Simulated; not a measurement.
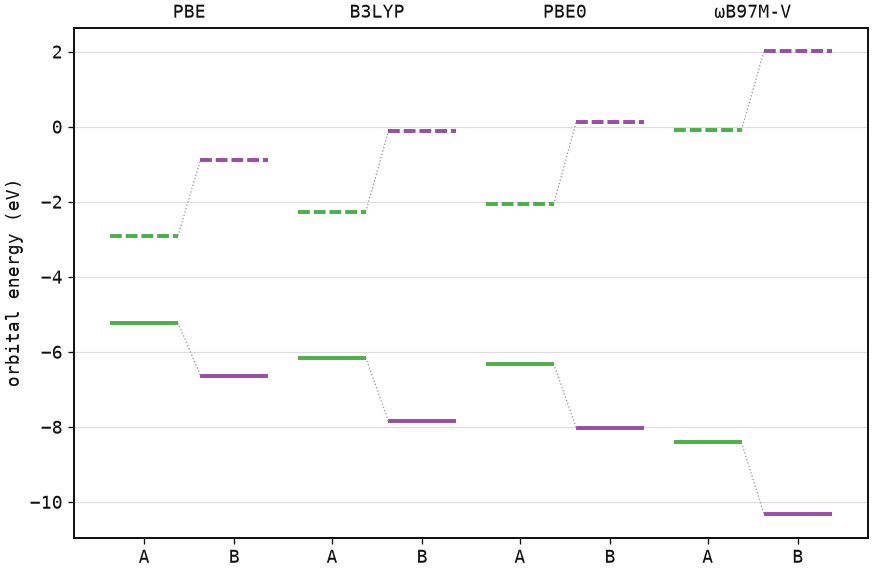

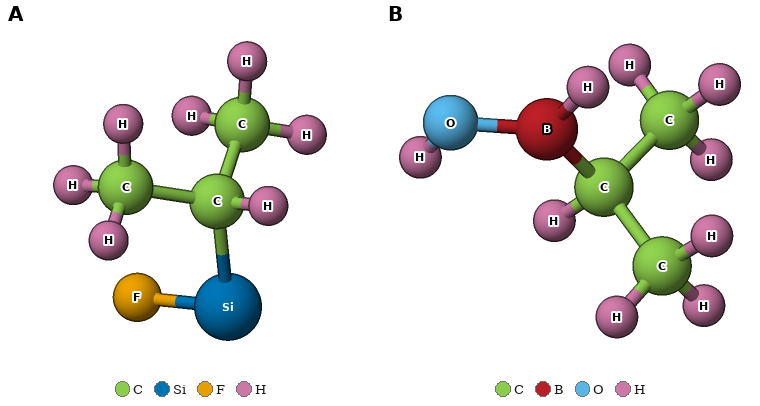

One change: A, C₃H₇FSi (SMILES CC(C)[Si]F), becomes B, C₃H₉BO (SMILES CC(C)BO). SiF (bound through Si) on C is replaced by BH₂O (bound through B). HOMO (solid) and LUMO (dashed) computed in def2-TZVPP at PBE0-D4/def2-TZVP geometries, both minima by their frequencies, gas phase. Empty levels above zero depend strongly on the basis.

What does the change do to HOMO and LUMO?

Answer. PBE: the HOMO falls by 1.41 eV, the LUMO rises by 2.02 eV, and the separation goes from 2.31 to 5.75 eV. B3LYP: the HOMO falls by 1.69 eV, the LUMO rises by 2.15 eV, and the separation goes from 3.89 to 7.73 eV. PBE0: the HOMO falls by 1.70 eV, the LUMO rises by 2.20 eV, and the separation goes from 4.25 to 8.16 eV. ωB97M-V: the HOMO falls by 1.92 eV, the LUMO rises by 2.10 eV, and the separation goes from 8.33 to 12.35 eV.

Do the functionals agree on the effect?

Answer. They agree on the direction for both levels; the HOMO shift lies between −1.92 and −1.41 eV and the LUMO shift between 2.02 and 2.20 eV, while the separations themselves differ by up to 6.6 eV between functionals.

Caveats: one conformer of each flexible molecule.
